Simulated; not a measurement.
# The potential across four layers of alpha-Ga₂Se₃ ferroelectric layer

Four layers of alpha-Ga₂Se₃ ferroelectric layer between vacuum on both sides (PBE-D3(BJ), 12 × 12 k-points in the plane). The curve is the electrostatic potential energy of an electron, averaged over planes parallel to the surface; zero is the Fermi level.

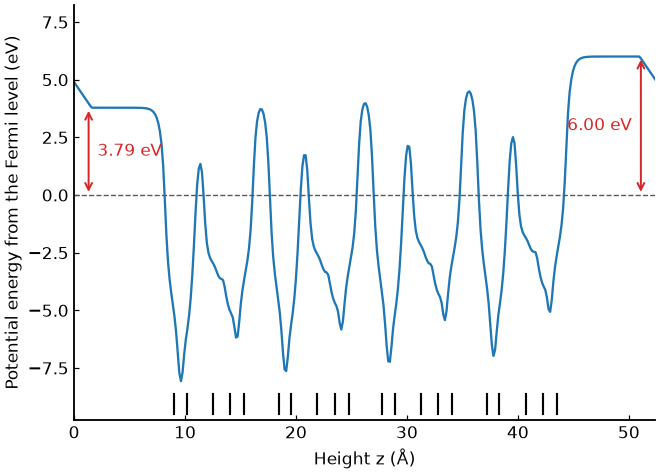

Away from the layers the potential is flat, and its height above the Fermi level is the work function: 6.00 eV on the upper face and 3.79 eV on the lower one. The difference of 2.21 eV is the step that the slab's dipole makes between its two sides. The kink at the cell's edge is the counter-step of the dipole correction. The ticks at the foot mark the 20 atomic layers, 34.5 Å from the first to the last. Near the atoms the curve depends on how their cores are smoothed; only its flat parts count here. Whether such a sheet can be made isn't tested here.

Unless a measurement is named, the values are calculated.

Run time: 4.8 min on 4 threads of Arm Neoverse V2, shared host (SCF, bands and DOS, PBE-D3(BJ), Ga2Se3, 20 atoms, k-mesh 12×12×1, cutoff 420 eV).
